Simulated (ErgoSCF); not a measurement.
# One shape, several levels: BH2Cl (SMILES BCl)

Aim: a comparison of 6 runs (HF/STO-3G, HF/3-21G, HF/def2-SVP, PBE0/STO-3G, B3LYP/6-31G*, BP86/6-311+G**) of BH2Cl. 

The calculation is run with ErgoSCF 3.8.

3 further runs of the same task are left out: 3 set aside as unsound or not needed.

## Step 1: The molecule

BH2Cl has 4 atoms, charge 0, and is taken as a singlet. SMILES: `BCl`. Geometry: relaxed at PBE0-D4/def2-TZVP.

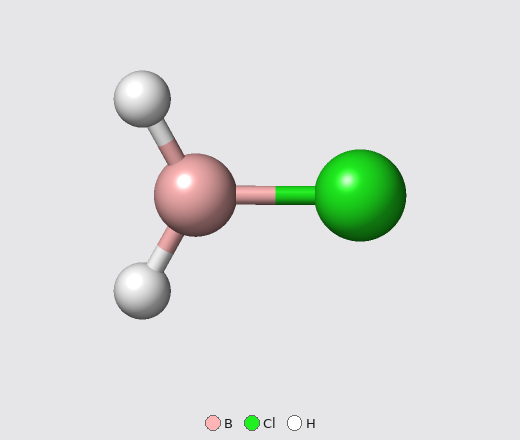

The structure, seen from a chosen angle (boron pink, chlorine green, hydrogen white).

## Step 2: A single-point energy at HF/STO-3G (run 1)

File input.ego:

```
# single point, BClH2
set_nthreads(1)
molecule_inline
B   -0.22053104   0.04100706  -0.14229638
Cl   2.57947616  -0.74700874   1.36287048
H   -2.09041504  -1.05730177   0.45429016
H   -0.16365028   1.64935296  -1.71322570
EOF
scf.output_mulliken_pop = 1
tmpdir = "."
basis = "STO-3G"
charge = 0
scf.max_number_of_iterations = 120
scf.use_diagonalization = 1
run "HF"
```

The basis set STO-3G is read from a file made from the Basis Set Exchange's data (not shown).

Started as:

```bash
$ ergo < input.ego
```

Log:

```text
[...]
INSC SCF_general constructor, number of basis functions: 16
[...]
INSC Energy   1 =       -421.54637196332
[...]
INDE E_LUMO =          0.20683005350
[...]
INSC Energy  10 =       -480.12863495829  ( diff     -0.000000000000341 )
[...]
RESC CONVERGED after  10 iterations.
RESC FINAL ENERGY:       -480.12863495829
[...]
INSC SCF: dipole_moment_x [atomic units] =      -0.50485342
INSC SCF: dipole_moment_y [atomic units] =       0.14210243
INSC SCF: dipole_moment_z [atomic units] =      -0.27141773
[...]
```

Run time: 0.76 s. Hardware: 1 thread of Arm Neoverse V1, shared host; peak memory 0.26 GiB.

## Step 3: The energy at HF/3-21G (run 2)

File geom.xyz:

```xyz
4
BClH2
B     -0.116700     0.021700    -0.075300
Cl     1.365000    -0.395300     0.721200
H     -1.106200    -0.559500     0.240400
H     -0.086600     0.872800    -0.906600
```

File input.ego:

```
set_nthreads(1)
molecule "geom.xyz"
tmpdir = "."
scf.max_number_of_iterations = 120
scf.use_diagonalization = 1
basis = "3-21G"
scf.output_mulliken_pop = 1
run "HF"
```

The basis set 3-21G is read from a file made from the Basis Set Exchange's data (not shown).

Started as:

```bash
$ ergo < input.ego
```

Log:

```text
[...]
INSC SCF_general constructor, number of basis functions: 26
[...]
INSC Energy   1 =       -309.53366685496
[...]
INDE E_LUMO =          0.06749759981
[...]
INSC Energy  15 =       -483.00893228767  ( diff     -0.000000000050022 )
[...]
RESC CONVERGED after  15 iterations.
RESC FINAL ENERGY:       -483.00893228767
[...]
INSC SCF: dipole_moment_x [atomic units] =      -0.54342237
INSC SCF: dipole_moment_y [atomic units] =       0.15297980
INSC SCF: dipole_moment_z [atomic units] =      -0.29217132
[...]
```

Wall time 1 s (1 thread of Arm Neoverse V1, shared host); peak memory 0.26 GiB.

Runs 3 to 4 aren't shown in full; the table further down has their settings and results.

## Step 4: A single-point energy at B3LYP/6-31G(d) (spherical functions) (run 5)

File run.inp:

```
# B3LYP-G on BClH2
set_nthreads("env")
molecule_inline Angstrom
B  -0.116700 0.021700 -0.075300
Cl 1.365000 -0.395300 0.721200
H  -1.106200 -0.559500 0.240400
H  -0.086600 0.872800 -0.906600
EOF
tmpdir = "."
scf.output_mulliken_pop = 1
basis = "6-31G*"
scf.max_number_of_iterations = 120
XC.angint = 41
scf.use_diagonalization = 1
XC.sparse_mode = 0
XC.radint = 1e-11
run "B3LYP-G"
```

The basis set 6-31G* is read from a file made from the Basis Set Exchange's data (not shown).

Started as:

```bash
$ ergo run.inp
```

Log:

```text
[...]
INDF Weighted mixed functional:
[...]
INSC Energy   1 =       -248.93652549232
[...]
INDE E_LUMO =         -0.06477921257
[...]
INSC Energy  16 =       -486.26560512261  ( diff      0.000000000000796 )
[...]
RESC CONVERGED after  16 iterations.
RESC FINAL ENERGY:       -486.26560512261
[...]
INSC SCF: dipole_moment_x [atomic units] =      -0.22165440
INSC SCF: dipole_moment_y [atomic units] =       0.06242044
INSC SCF: dipole_moment_z [atomic units] =      -0.11919726
[...]
```

Wall time 5.7 s (1 thread of Arm Neoverse V1, shared host); peak memory 0.26 GiB.

## Step 5: A single-point energy at BP86/6-311+G(d,p) (run 6)

File input.ego:

```
# single point, BClH2
set_nthreads("env")
molecule_inline Angstrom
B       -0.116700       0.021700      -0.075300
Cl       1.365000      -0.395300       0.721200
H       -1.106200      -0.559500       0.240400
H       -0.086600       0.872800      -0.906600
EOF
charge = 0
scf.max_number_of_iterations = 120
scf.use_diagonalization = 1
XC.radint = 1e-11
XC.angint = 41
scf.output_mulliken_pop = 1
XC.sparse_mode = 0
tmpdir = "."
basis = "6-311+G**"
run "BP86"
```

The basis set 6-311+G** is read from a file made from the Basis Set Exchange's data (not shown).

Started as:

```bash
$ ergo input.ego
```

Log:

```text
[...]
INDF Weighted mixed functional:
[...]
INSC Energy   1 =       -231.69800173451
[...]
INDE E_LUMO =         -0.10738165501
[...]
INSC Energy  19 =       -486.32145282442  ( diff      0.000000000000909 )
[...]
RESC CONVERGED after  19 iterations.
RESC FINAL ENERGY:       -486.32145282442
[...]
INSC SCF: dipole_moment_x [atomic units] =      -0.17891812
INSC SCF: dipole_moment_y [atomic units] =       0.05039159
INSC SCF: dipole_moment_z [atomic units] =      -0.09622122
[...]
```

It took 7.8 s on 1 thread of Arm Neoverse V1, shared host; peak memory 0.26 GiB.

## Step 6: The series

| run | level | integration grid | radint | energy (Eh) | dipole moment (D) | wall time |
| --- | --- | --- | --- | --- | --- | --- |
| 1 | HF/STO-3G | – | – | -480.128635 | 1.50 | 0.76 s |
| 2 | HF/3-21G | – | – | -483.008932 | 1.62 | 1 s |
| 3 | HF/def2-SVP | – | – | -485.204899 | 0.80 | 5.4 s |
| 4 | PBE0/STO-3G | Turbo | 1e-11 | -480.765490 | 0.99 | 1.8 s |
| 5 | B3LYP/6-31G* (spherical functions) | Turbo | 1e-11 | -486.265605 | 0.66 | 5.7 s |
| 6 | BP86/6-311+G** | Turbo | 1e-11 | -486.321453 | 0.53 | 7.8 s |

## Step 7: Results

| quantity | value |
| --- | --- |
| run 6: total energy | -486.32145 Eh |
| run 6: dipole moment | 0.53 D |

In words: The dipole moment (its size) runs from 0.53 D (BP86/6-311+G**) to 1.62 D (HF/3-21G). The two ends differ in method and basis. Totals of different functionals can't be ranked against each other. In runs 1, 4 the basis is minimal, so the values are rough. All runs together took 23 s, the longest 7.8 s.
